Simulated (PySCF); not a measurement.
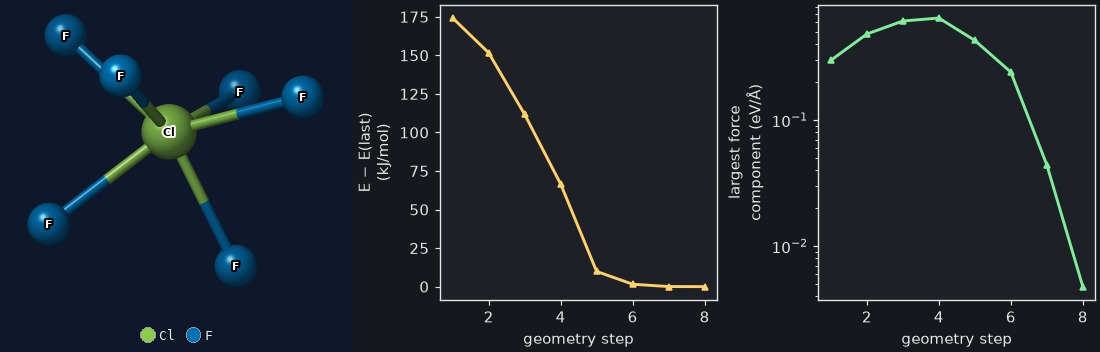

Beside the plot: the molecule at the start.

History of a geometry optimisation. The start has point group D3, which is kept, and the end Oh. A held symmetry can leave a saddle point.

ClF6 molecule, multiplicity 2; UKS-based B3LYP, Cl def2-SVP, F def2-SVP; non-relativistic Hamiltonian; density fitting in PySCF 2.14.0.

How did it end, and what did it gain?

The optimisation met its thresholds at geometry 8, counting the start as the first. The energy fell by about 170 kJ/mol from the first step to the last. The largest force component goes from about 0.3 eV/Å at the start to 5 × 10⁻³ eV/Å at the end, with a peak of 0.65 eV/Å at step 4.

By which step was nine tenths of the energy gained?

By step 5 of 8.

The PySCF run behind this (7 atoms in its input) took 24 s (wall time) on 4 threads (processor not recorded).
